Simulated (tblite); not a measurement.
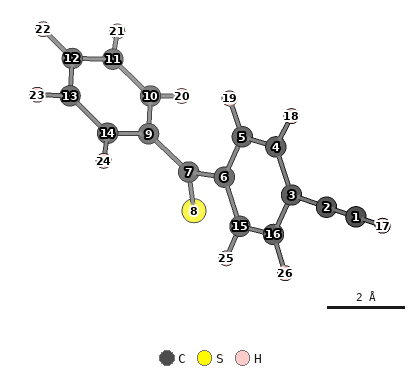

Figure 1. The input geometry (ball-and-stick view, seen at a tilt; atoms are numbered from 1 in the order of the input). Bond lengths as drawn: C–C 1.20 to 1.46 Å, C–H 1.07 to 1.09 Å and C–S 1.63 Å.

Run report: C15H10S, geometry relaxation (part 1 of 3)

- system: C15H10S
- method: GFN2-xTB geometry optimisation, gas phase (tblite 0.8.0)

It belongs to a series of runs on one base structure; here: H replaced by ethynyl.

## Input
```
{"job": {"kind": "relax", "xc": "GFN2-xTB", "basis": "xTB"}, "charge": 0, "multiplicity": 1}
C     -5.819800     0.032400     1.059200
C     -4.673900    -0.043800     0.711300
C     -3.290700    -0.154600     0.302900
C     -2.274700    -0.489000     1.145700
C     -0.964400    -0.586500     0.714200
C     -0.692500    -0.323100    -0.614400
C      0.641300    -0.378900    -1.199000
S      0.788800    -0.876900    -2.738900
C      1.865000    -0.028100    -0.489000
C      2.808000    -1.003200    -0.216000
C      3.990700    -0.707000     0.450000
C      4.264200     0.569100     0.879600
C      3.319800     1.556800     0.624300
C      2.143400     1.258100    -0.062700
C     -1.731000     0.034800    -1.468600
C     -3.013500     0.108700    -0.998800
H     -6.857400     0.099400     1.369400
H     -2.540900    -0.699300     2.182700
H     -0.143600    -0.853900     1.378800
H      2.612300    -2.004100    -0.543700
H      4.664500    -1.519100     0.618200
H      5.196400     0.784500     1.402700
H      3.560500     2.565300     0.968600
H      1.459200     2.060800    -0.225200
H     -1.535000     0.242200    -2.510800
H     -3.797500     0.378200    -1.697400
```

The first line tells a small driver script what to run in tblite; the rest is the geometry in Å.

Run on 1 CPU thread, shared host.

Launch command:
```bash
OMP_NUM_THREADS=1 python <driver script> task.json out
```

## The program's output
```
step      E/eV     max force
  0   -1097.80559    2.384
  1   -1097.91561    2.878
  2   -1097.94316    2.915
  3   -1098.00566    0.479
  4   -1098.02284    0.335
  5   -1098.04118    0.317
  6   -1098.04750    0.217
  7   -1098.05734    0.173
  8   -1098.06264    0.164
  9   -1098.06745    0.182
 10   -1098.07172    0.180
 11   -1098.07611    0.161
 12   -1098.08013    0.148
 13   -1098.08404    0.139
 14   -1098.08786    0.143
 15   -1098.09161    0.142
 16   -1098.09508    0.124
 17   -1098.09811    0.102
 18   -1098.10068    0.109
 19   -1098.10301    0.104
 20   -1098.10546    0.104
 21   -1098.10827    0.116
 22   -1098.11107    0.112
 23   -1098.11334    0.106
 24   -1098.11517    0.094
 25   -1098.11704    0.084
 26   -1098.11918    0.084
 27   -1098.12127    0.107
 28   -1098.12303    0.109
 29   -1098.12466    0.091
 30   -1098.12656    0.092
 31   -1098.12883    0.130
 32   -1098.13124    0.151
 33   -1098.13376    0.129
 34   -1098.13660    0.114
 35   -1098.13975    0.121
 36   -1098.14276    0.136
 37   -1098.14547    0.146
 38   -1098.14830    0.137
 39   -1098.15174    0.143
 40   -1098.15557    0.133
 41   -1098.15879    0.113
 42   -1098.16130    0.126
 43   -1098.16358    0.099
 44   -1098.16602    0.142
 45   -1098.16842    0.159
 46   -1098.17054    0.135
 47   -1098.17229    0.093
 48   -1098.17391    0.089
 49   -1098.17524    0.074
 50   -1098.17634    0.073
 51   -1098.17732    0.069
 52   -1098.17851    0.063
 53   -1098.17992    0.081
 54   -1098.18127    0.064
 55   -1098.18233    0.065
 56   -1098.18324    0.056
 57   -1098.18424    0.081
 58   -1098.18529    0.089
 59   -1098.18625    0.058
 60   -1098.18716    0.066
 61   -1098.18827    0.080
 62   -1098.18967    0.105
 63   -1098.19105    0.085
 64   -1098.19206    0.064
 65   -1098.19282    0.053
 66   -1098.19363    0.076
 67   -1098.19455    0.066
 68   -1098.19536    0.057
 69   -1098.19612    0.063
 70   -1098.19706    0.067
 71   -1098.19818    0.074
 72   -1098.19919    0.055
 73   -1098.19988    0.045
 74   -1098.20040    0.048
 75   -1098.20091    0.055
 76   -1098.20147    0.065
 77   -1098.20202    0.060
 78   -1098.20259    0.060
 79   -1098.20328    0.072
 80   -1098.20411    0.058
 81   -1098.20500    0.061
 82   -1098.20586    0.065
 83   -1098.20669    0.070
 84   -1098.20755    0.069
 85   -1098.20843    0.061
 86   -1098.20916    0.050
 87   -1098.20974    0.047
 88   -1098.21028    0.062
 89   -1098.21076    0.033
 90   -1098.21104    0.028
 91   -1098.21121    0.026
 92   -1098.21139    0.036
 93   -1098.21165    0.043
 94   -1098.21196    0.033
 95   -1098.21220    0.029
 96   -1098.21237    0.029
 97   -1098.21252    0.026
 98   -1098.21265    0.026
 99   -1098.21278    0.025
100   -1098.21288    0.024
101   -1098.21297    0.017
102   -1098.21304    0.017
103   -1098.21309    0.015
104   -1098.21313    0.012
105   -1098.21318    0.017
106   -1098.21325    0.020
107   -1098.21334    0.052
108   -1098.21344    0.031
109   -1098.21354    0.025
110   -1098.21366    0.021
111   -1098.21376    0.018
112   -1098.21392    0.027
113   -1098.21408    0.031
114   -1098.21430    0.034
115   -1098.21456    0.037
116   -1098.21479    0.028
117   -1098.21492    0.025
118   -1098.21501    0.025
119   -1098.21510    0.031
120   -1098.21523    0.033
121   -1098.21536    0.025
122   -1098.21546    0.017
123   -1098.21553    0.019
124   -1098.21560    0.021
125   -1098.21569    0.020
126   -1098.21579    0.017
127   -1098.21587    0.019
128   -1098.21594    0.020
129   -1098.21601    0.022
130   -1098.21609    0.023
131   -1098.21620    0.024
132   -1098.21634    0.023
133   -1098.21650    0.026
134   -1098.21666    0.028
135   -1098.21680    0.026
136   -1098.21694    0.024
137   -1098.21713    0.025
138   -1098.21738    0.029
139   -1098.21761    0.028
140   -1098.21777    0.031
141   -1098.21789    0.027
142   -1098.21799    0.021
143   -1098.21806    0.018
144   -1098.21811    0.014
145   -1098.21815    0.011
146   -1098.21819    0.014
147   -1098.21824    0.017
148   -1098.21829    0.011
149   -1098.21833    0.010
150   -1098.21835    0.009
```

## Trajectory as extended XYZ (Å, eV, eV/Å), 19 of the 151 frames kept, from step=0 to step=150
```
26
Properties=species:S:1:pos:R:3:forces:R:3 step=0 energy=-1097.80559
C    -5.8198    0.0324    1.0592   -1.0400   0.0540   0.3330
C    -4.6739   -0.0438    0.7113    0.8700  -0.1970   0.1530
C    -3.2907   -0.1546    0.3029   -2.2790   0.2380   0.6590
C    -2.2747   -0.4890    1.1457    0.7410  -0.6360   1.8000
C    -0.9644   -0.5865    0.7142    0.0380   0.0850   0.5050
C    -0.6925   -0.3231   -0.6144    0.6200   0.4350  -0.5490
C     0.6413   -0.3789   -1.1990   -0.1760  -0.0220   0.1110
S     0.7888   -0.8769   -2.7389    0.2280  -0.2870  -0.7510
C     1.8650   -0.0281   -0.4890    0.0410   0.0320   0.5830
C     2.8080   -1.0032   -0.2160    0.4610  -0.0690   0.0480
C     3.9907   -0.7070    0.4500   -0.5150  -0.4600  -0.3200
C     4.2642    0.5691    0.8796   -0.0350   0.2910   0.0590
C     3.3198    1.5568    0.6243    0.2670   0.0540  -0.0200
C     2.1434    1.2581   -0.0627    0.6020   0.6080   0.7360
C    -1.7310    0.0348   -1.4686   -0.0700  -0.0650  -0.3170
C    -3.0135    0.1087   -0.9988   -0.0950   0.4690  -2.0720
H    -6.8574    0.0994    1.3694    1.1660  -0.0540  -0.3840
H    -2.5409   -0.6993    2.1827    0.2780   0.0160  -0.1620
H    -0.1436   -0.8539    1.3788   -0.3510   0.0380  -0.0700
H     2.6123   -2.0041   -0.5437    0.0020  -0.3500  -0.0640
H     4.6645   -1.5191    0.6182    0.3840  -0.2110   0.1380
H     5.1964    0.7845    1.4027   -0.3580   0.0150  -0.1640
H     3.5605    2.5653    0.9686   -0.4020  -0.2540  -0.2530
H     1.4592    2.0608   -0.2252   -0.4350   0.2580  -0.2010
H    -1.5350    0.2422   -2.5108    0.1080   0.0080   0.0670
H    -3.7975    0.3782   -1.6974   -0.0510   0.0050   0.1340
26
Properties=species:S:1:pos:R:3:forces:R:3 step=8 energy=-1098.06264
C    -5.8090    0.0281    1.0646   -0.1470   0.0000   0.0720
C    -4.6510   -0.0645    0.7627    0.1270  -0.0120  -0.0900
C    -3.3132   -0.1491    0.3072   -0.0990   0.0130   0.0270
C    -2.2725   -0.4958    1.1730   -0.0150   0.0670  -0.0850
C    -0.9733   -0.5438    0.7084    0.0690   0.0120  -0.0410
C    -0.6844   -0.2725   -0.6356    0.0000   0.0390   0.0010
C     0.6527   -0.3666   -1.2050   -0.0080  -0.0550   0.0200
S     0.8435   -0.8929   -2.7515    0.0590   0.0050   0.0520
C     1.8645   -0.0329   -0.4415   -0.0340  -0.0180   0.0840
C     2.8165   -1.0268   -0.2163   -0.0310  -0.0180   0.0110
C     3.9929   -0.7421    0.4487    0.0030   0.1030   0.0430
C     4.2471    0.5552    0.8693   -0.0320   0.0090   0.0200
C     3.3216    1.5591    0.6241   -0.0010  -0.0540   0.0520
C     2.1282    1.2700   -0.0166    0.0010  -0.0400  -0.0260
C    -1.7444    0.0406   -1.4941    0.0320   0.0580  -0.0140
C    -3.0371    0.1180   -1.0382   -0.0050   0.0150   0.0640
H    -6.8169    0.1000    1.3548    0.0830  -0.0080   0.0060
H    -2.4974   -0.7160    2.2094    0.0550   0.0050  -0.1080
H    -0.1849   -0.8427    1.3815    0.1290   0.0670   0.0010
H     2.6121   -2.0309   -0.5571   -0.0020  -0.0220  -0.0240
H     4.7116   -1.5299    0.6350   -0.0560   0.0840  -0.0260
H     5.1672    0.7838    1.3881   -0.0150   0.0070  -0.0310
H     3.5268    2.5739    0.9442   -0.0250  -0.1140  -0.0560
H     1.4284    2.0674   -0.2318   -0.0440  -0.1190   0.0560
H    -1.5126    0.2434   -2.5273   -0.0510   0.0180  -0.0830
H    -3.8373    0.3896   -1.7128    0.0060  -0.0420   0.0750
26
Properties=species:S:1:pos:R:3:forces:R:3 step=17 energy=-1098.09811
C    -5.7909    0.0154    1.0890    0.0090   0.0000  -0.0030
C    -4.6400   -0.0756    0.7549    0.0720   0.0090   0.0550
C    -3.2982   -0.1364    0.3025   -0.0760  -0.0250   0.0230
C    -2.2411   -0.4681    1.1558   -0.0570   0.0540  -0.0200
C    -0.9460   -0.4867    0.6795   -0.0310  -0.0150  -0.0160
C    -0.6819   -0.2304   -0.6716   -0.0360   0.0010  -0.0090
C     0.6573   -0.3813   -1.2084    0.0150   0.0010  -0.0130
S     0.9083   -0.9138   -2.7418   -0.0660  -0.0150  -0.0170
C     1.8415   -0.0789   -0.3978    0.0400   0.0230  -0.0230
C     2.8086   -1.0589   -0.1904    0.0590   0.0200  -0.0080
C     3.9839   -0.7484    0.4666    0.0110   0.0260  -0.0020
C     4.2267    0.5529    0.8805    0.0030   0.0050  -0.0290
C     3.2866    1.5429    0.6394   -0.0550  -0.0440   0.0570
C     2.0842    1.2254    0.0303    0.0370   0.0120  -0.0360
C    -1.7504    0.0756   -1.5212   -0.0390  -0.0150  -0.0330
C    -3.0375    0.1407   -1.0433   -0.0360  -0.0480   0.0430
H    -6.7975    0.0934    1.3832    0.0970  -0.0310  -0.0010
H    -2.4494   -0.7176    2.1878    0.0270   0.0630  -0.0470
H    -0.1317   -0.7549    1.3373    0.0150   0.0310   0.0040
H     2.6257   -2.0567   -0.5625    0.0220  -0.0110   0.0450
H     4.7273   -1.5158    0.6278   -0.0270   0.0100   0.0250
H     5.1590    0.7976    1.3713   -0.0520  -0.0020  -0.0340
H     3.4950    2.5670    0.9206   -0.0540  -0.0800   0.0190
H     1.3559    1.9953   -0.1842   -0.0060  -0.0130   0.0750
H    -1.5509    0.2638   -2.5640    0.0450   0.0120  -0.0580
H    -3.8656    0.3761   -1.6980    0.0830   0.0310   0.0060
26
Properties=species:S:1:pos:R:3:forces:R:3 step=25 energy=-1098.11704
C    -5.7646    0.0049    1.1075    0.0190  -0.0110   0.0310
C    -4.6122   -0.0748    0.7764   -0.0070   0.0080  -0.0830
C    -3.2834   -0.1316    0.2908   -0.0540   0.0140   0.0380
C    -2.2171   -0.4357    1.1407   -0.0400   0.0480  -0.0150
C    -0.9297   -0.4479    0.6497   -0.0010   0.0070   0.0440
C    -0.6796   -0.2174   -0.7068   -0.0330  -0.0080  -0.0030
C     0.6585   -0.3969   -1.2320    0.0210  -0.0060  -0.0370
S     0.8910   -0.9455   -2.7616    0.0270  -0.0320  -0.0400
C     1.8365   -0.1068   -0.4087    0.0440  -0.0010  -0.0070
C     2.8168   -1.0732   -0.1942    0.0380  -0.0180   0.0220
C     3.9861   -0.7505    0.4678    0.0110   0.0180   0.0240
C     4.2153    0.5521    0.8804   -0.0070   0.0300  -0.0410
C     3.2477    1.5195    0.6640   -0.0250   0.0260   0.0200
C     2.0505    1.1909    0.0542    0.0050  -0.0060   0.0200
C    -1.7536    0.0776   -1.5527   -0.0490   0.0160   0.0130
C    -3.0358    0.1381   -1.0596   -0.0370   0.0410   0.0470
H    -6.7642    0.0667    1.4256    0.0660  -0.0140   0.0050
H    -2.4133   -0.6605    2.1801    0.0280   0.0480  -0.0320
H    -0.0992   -0.6709    1.3012    0.0330  -0.0410   0.0660
H     2.6516   -2.0847   -0.5338   -0.0340   0.0050  -0.0690
H     4.7306   -1.5127    0.6454   -0.0090  -0.0020  -0.0130
H     5.1487    0.8193    1.3556   -0.0440  -0.0320   0.0010
H     3.4322    2.5420    0.9586   -0.0320  -0.0040   0.0630
H     1.2938    1.9468   -0.1032    0.0090  -0.0160  -0.0290
H    -1.5645    0.2795   -2.5956    0.0430  -0.0390  -0.0320
H    -3.8630    0.3942   -1.7065    0.0270  -0.0300   0.0090
26
Properties=species:S:1:pos:R:3:forces:R:3 step=33 energy=-1098.13376
C    -5.7268   -0.0171    1.1546   -0.0220   0.0060  -0.0090
C    -4.5944   -0.0652    0.7573    0.0300   0.0600   0.0710
C    -3.2650   -0.0920    0.2771   -0.0320   0.0280   0.0230
C    -2.1926   -0.3591    1.1313   -0.0200  -0.0470  -0.0260
C    -0.9092   -0.4041    0.6323    0.0120   0.0430   0.0410
C    -0.6641   -0.2145   -0.7323   -0.0470  -0.0060   0.0100
C     0.6692   -0.4232   -1.2662   -0.0370   0.0050   0.0170
S     0.8937   -0.9987   -2.7880    0.0110  -0.0080   0.0340
C     1.8398   -0.1291   -0.4351   -0.0060  -0.0030  -0.0010
C     2.8258   -1.0870   -0.2168    0.0320  -0.0110  -0.0260
C     3.9831   -0.7521    0.4584    0.0270   0.0440  -0.0070
C     4.1882    0.5525    0.8782   -0.0360   0.0020   0.1240
C     3.1915    1.5000    0.7116   -0.0040   0.0150  -0.0850
C     2.0153    1.1577    0.0720   -0.0670  -0.0180   0.0490
C    -1.7427    0.0795   -1.5724   -0.0260  -0.0230  -0.0410
C    -3.0232    0.1579   -1.0766   -0.0040  -0.0310   0.0160
H    -6.7198    0.0254    1.4921    0.0210  -0.0240   0.0080
H    -2.3736   -0.5533    2.1790   -0.0270   0.0400  -0.0250
H    -0.0857   -0.6234    1.2940    0.0650  -0.0230   0.0220
H     2.6649   -2.0938   -0.5697    0.0210  -0.0350  -0.0540
H     4.7358   -1.5020    0.6516    0.0030  -0.0070  -0.0700
H     5.1176    0.8259    1.3530    0.0130  -0.0020   0.0570
H     3.3322    2.5127    1.0629    0.0160  -0.0480   0.0020
H     1.2312    1.8873   -0.0633   -0.0070   0.0570  -0.0330
H    -1.5535    0.2453   -2.6208    0.0190   0.0030  -0.0710
H    -3.8587    0.3928   -1.7211    0.0630  -0.0160  -0.0240
26
Properties=species:S:1:pos:R:3:forces:R:3 step=42 energy=-1098.16130
C    -5.6699   -0.0333    1.2163   -0.0020   0.0320   0.0240
C    -4.5515    0.0245    0.7815    0.0190  -0.0620  -0.0650
C    -3.2366   -0.0060    0.2583   -0.0360   0.0550   0.0080
C    -2.1587   -0.2424    1.1179   -0.0710   0.0080  -0.0150
C    -0.8797   -0.3438    0.6179   -0.0520   0.0240   0.0060
C    -0.6530   -0.2223   -0.7587   -0.0300  -0.0500  -0.0010
C     0.6710   -0.4705   -1.2906    0.0070   0.0060  -0.0120
S     0.9010   -1.0962   -2.7910   -0.0240  -0.0230  -0.0090
C     1.8270   -0.1618   -0.4544    0.0600   0.0180  -0.0640
C     2.8500   -1.0892   -0.2821    0.0320  -0.0020  -0.0070
C     3.9821   -0.7461    0.4289    0.0600   0.0230  -0.0480
C     4.1206    0.5369    0.9339   -0.0180  -0.0170   0.1240
C     3.0942    1.4568    0.7914    0.0380  -0.0030  -0.0470
C     1.9470    1.1097    0.1054   -0.0040   0.0110   0.0220
C    -1.7294    0.0466   -1.6079   -0.0080  -0.0110  -0.0060
C    -3.0066    0.1653   -1.1107   -0.0120  -0.0220   0.0200
H    -6.6439   -0.0660    1.6082    0.0380   0.0310  -0.0250
H    -2.3527   -0.3580    2.1749    0.0490  -0.0170  -0.0140
H    -0.0508   -0.5621    1.2774   -0.0390   0.0290  -0.0140
H     2.7404   -2.0766   -0.7045    0.0030  -0.0090  -0.0190
H     4.7651   -1.4766    0.5673    0.0330   0.0320   0.0000
H     5.0247    0.8233    1.4485    0.0250  -0.0320   0.0520
H     3.1960    2.4491    1.2057   -0.0010   0.0010  -0.0250
H     1.1570    1.8307   -0.0456   -0.0270   0.0050   0.0450
H    -1.5349    0.1609   -2.6638   -0.0250  -0.0160  -0.0190
H    -3.8294    0.3698   -1.7813   -0.0160  -0.0110   0.0860
26
Properties=species:S:1:pos:R:3:forces:R:3 step=50 energy=-1098.17634
C    -5.6342   -0.0197    1.2591   -0.0620  -0.0090   0.0070
C    -4.5403    0.0595    0.7710    0.0560  -0.0160   0.0180
C    -3.2280    0.0414    0.2470   -0.0220  -0.0040  -0.0080
C    -2.1484   -0.1704    1.1081   -0.0280  -0.0230  -0.0130
C    -0.8767   -0.3034    0.5999   -0.0010   0.0150   0.0120
C    -0.6529   -0.2383   -0.7810    0.0050   0.0110   0.0140
C     0.6731   -0.5034   -1.3072    0.0040   0.0220  -0.0110
S     0.8852   -1.1693   -2.7939    0.0090  -0.0200   0.0060
C     1.8338   -0.1748   -0.4822    0.0160   0.0190  -0.0310
C     2.8891   -1.0733   -0.3418   -0.0250  -0.0230   0.0360
C     3.9995   -0.7332    0.4060    0.0310   0.0190  -0.0630
C     4.0878    0.5211    0.9886   -0.0040  -0.0030   0.0030
C     3.0497    1.4267    0.8389    0.0180   0.0210  -0.0100
C     1.9218    1.0808    0.1208   -0.0120  -0.0090   0.0230
C    -1.7331    0.0120   -1.6333    0.0110   0.0340   0.0230
C    -3.0037    0.1649   -1.1267   -0.0140  -0.0500  -0.0020
H    -6.5971   -0.0956    1.6681   -0.0220   0.0620  -0.0060
H    -2.3248   -0.2513    2.1707   -0.0040  -0.0060  -0.0070
H    -0.0528   -0.5057    1.2683    0.0280   0.0160  -0.0190
H     2.8047   -2.0484   -0.7979    0.0460   0.0040  -0.0450
H     4.8099   -1.4386    0.5124   -0.0070  -0.0140   0.0310
H     4.9645    0.7945    1.5568   -0.0010  -0.0060  -0.0020
H     3.1228    2.4122    1.2736   -0.0010   0.0000   0.0410
H     1.1159    1.7900   -0.0031   -0.0050  -0.0090  -0.0010
H    -1.5473    0.0925   -2.6946   -0.0270  -0.0300   0.0120
H    -3.8396    0.3524   -1.7844    0.0090  -0.0020  -0.0080
26
Properties=species:S:1:pos:R:3:forces:R:3 step=58 energy=-1098.18529
C    -5.6411   -0.0054    1.2673   -0.0540   0.0370   0.0180
C    -4.5442    0.0566    0.7831    0.0790   0.0130  -0.0380
C    -3.2354    0.0362    0.2481    0.0200  -0.0070  -0.0180
C    -2.1468   -0.1548    1.1023   -0.0040  -0.0270   0.0140
C    -0.8736   -0.2804    0.5940    0.0200   0.0320   0.0080
C    -0.6495   -0.2309   -0.7875   -0.0010  -0.0260   0.0070
C     0.6789   -0.5041   -1.3147   -0.0260  -0.0170   0.0050
S     0.8762   -1.2158   -2.7829   -0.0030   0.0080   0.0030
C     1.8486   -0.1716   -0.5019   -0.0220   0.0250  -0.0490
C     2.9190   -1.0583   -0.3858   -0.0320   0.0340   0.0150
C     4.0154   -0.7201    0.3831    0.0070  -0.0210  -0.0030
C     4.0803    0.5159    1.0062   -0.0110  -0.0110   0.0230
C     3.0376    1.4174    0.8651   -0.0010  -0.0050  -0.0040
C     1.9211    1.0728    0.1286   -0.0420  -0.0300   0.0330
C    -1.7406   -0.0067   -1.6341    0.0270  -0.0140  -0.0050
C    -3.0121    0.1441   -1.1268    0.0110  -0.0250  -0.0210
H    -6.6035   -0.0405    1.6836   -0.0060   0.0180  -0.0140
H    -2.3217   -0.2218    2.1651    0.0200  -0.0230   0.0430
H    -0.0424   -0.4646    1.2590   -0.0070   0.0160   0.0180
H     2.8663   -2.0189   -0.8787   -0.0130   0.0410   0.0010
H     4.8253   -1.4236    0.5001    0.0300  -0.0170  -0.0210
H     4.9395    0.7723    1.6079    0.0160   0.0160  -0.0220
H     3.0946    2.3891    1.3334   -0.0140  -0.0090   0.0080
H     1.1013    1.7688    0.0191    0.0160   0.0080   0.0020
H    -1.5711    0.0391   -2.6994    0.0130   0.0220  -0.0110
H    -3.8433    0.3279   -1.7910   -0.0220  -0.0370   0.0060
```

Time and hardware: the GFN2-xTB geometry optimisation behind this (26 atoms in its input) took 2.2 s on one thread of Arm Neoverse V1, with a peak memory of 0.17 GiB. The machine was shared, so the time is rough.
